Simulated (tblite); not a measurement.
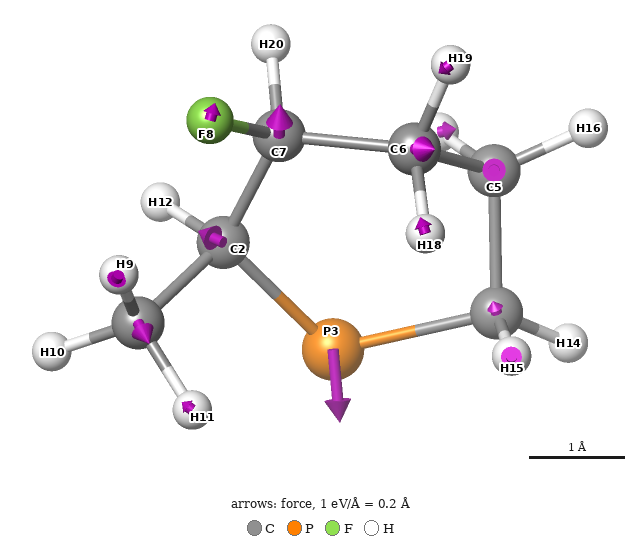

Starting geometry of C6H12FP with the computed forces as purple arrows. A ball-and-stick model, seen from a free direction.

Level of theory: GFN2-xTB geometry optimisation, gas phase (tblite). 

Q: Is this structure relaxed? If not, where do the atoms go?

A: It isn't relaxed: the largest force vector, on the P atom, is 3.96 eV/Å. The final displacements have little in common with the starting forces (cosine between the two patterns 0.18). The energy falls by 168.3 kJ/mol in 82 geometry steps. The largest move after the best rigid fit is that of an H atom, 1.34 Å. Largest moves by element: H 1.34 Å, F 0.80 Å, P 0.57 Å, C 0.50 Å. Some distances before and after: H–P 1.457 → 1.405 Å, C–P 1.824 → 1.873 Å, C–C 1.485 → 1.528 Å, C–H 1.128 → 1.094 Å. Bond angles that change, for instance: C–P–H 113.9° → 94.3°, C–P–H 108.8° → 94.9°, P–C–C 103.4° → 114.3°. Among other motions, torsion angles change about C–C by about 40°, C–C by about 35°, C–C by about 35°.

Run time: the GFN2-xTB geometry optimisation behind this (20 atoms in its input) took 0.49 s of wall time on one thread of Arm Neoverse V2, with a peak memory of 0.18 GiB. The host was shared with other jobs.
